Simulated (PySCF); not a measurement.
# C2H8AlFN2: what the fields show

| atom | x (Å) | y (Å) | z (Å) |
| --- | --- | --- | --- |
| C | 1.5860 | -0.6281 | 0.8427 |
| Al | 0.3828 | -0.0115 | -0.6232 |
| N | -0.4384 | 1.7912 | 0.1306 |
| F | 0.9605 | 0.8131 | -1.9532 |
| C | -1.3339 | -1.0193 | -0.9685 |
| N | -1.8070 | -1.9757 | -0.2756 |
| H | 1.0467 | -0.9172 | 1.7485 |
| H | 2.1607 | -1.5105 | 0.5436 |
| H | 2.3294 | 0.1152 | 1.1479 |
| H | -1.0406 | 1.7466 | 0.9462 |
| H | -0.9705 | 2.1798 | -0.6448 |
| H | 0.3301 | 2.4285 | 0.3254 |
| H | -1.9923 | -0.7762 | -1.8187 |
| H | -1.2142 | -2.2363 | 0.5169 |

Geometry: GFN2-xTB.

The calculation used PBE0/def2-SVPD, SCF density, gas phase in PySCF.

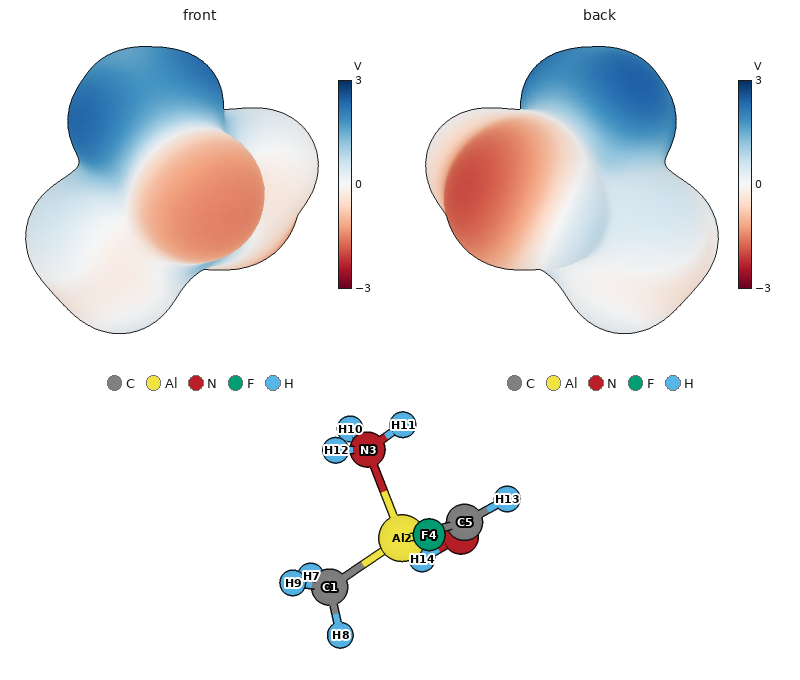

Figure 1. The molecular electrostatic potential painted on the density surface at 0.001 e/bohr³, seen from the front and from behind; red is negative and blue positive. The bare structure is drawn below in the same view.

Q: Where is the surface potential most negative and most positive?

A: The most negative region (about −1.9 V) lies over N6, the most positive (about +2.4 V) over H10 and H12. N6 is a likely acceptor of a hydrogen bond.

Q: How polar is the molecule by this calculation?

A: Its dipole moment is 5.60 D.

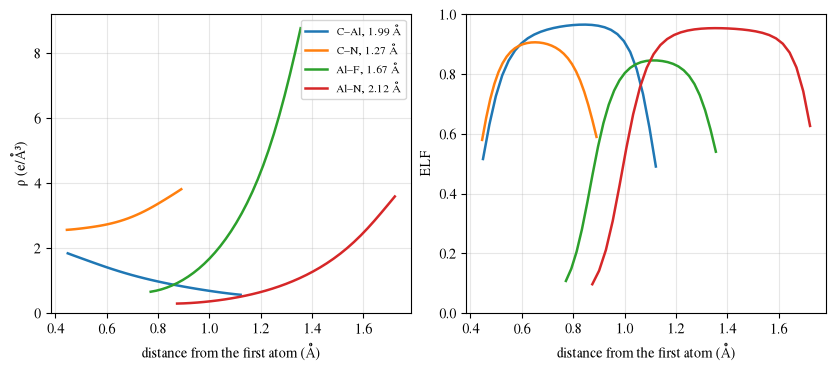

Figure 2. Electron density and ELF along straight lines between neighbouring atoms. The curves leave out the atomic cores.

Q: Compare the contacts.

A: C–Al (1.99 Å): the density is about 0.69 e/Å³ at the midpoint; the ELF peaks at about 0.95 between the atoms (a polar covalent bond).
C–N (1.27 Å): ρ at the midpoint is about 2.8 e/Å³; the ELF peaks at about 0.90 between the atoms (localised, covalent bonding).
Al–F (1.67 Å): ρ is about 0.79 e/Å³ halfway; the ELF peaks at about 0.85 in the valence shell of F, 0.6 Å from its nucleus, and is about 0.30 at the midpoint.
Al–N (2.12 Å): ρ is about 0.42 e/Å³ halfway; the ELF peaks at about 0.95 in the valence shell of N, 0.8 Å from its nucleus, and is about 0.75 at the midpoint.

The TDDFT PBE0/def2-SVPD run behind this (14 atoms in its input) needed 53 s on one thread of Arm Neoverse N1, with a peak memory of 0.76 GiB. The host was shared with other jobs, which can slow a run.
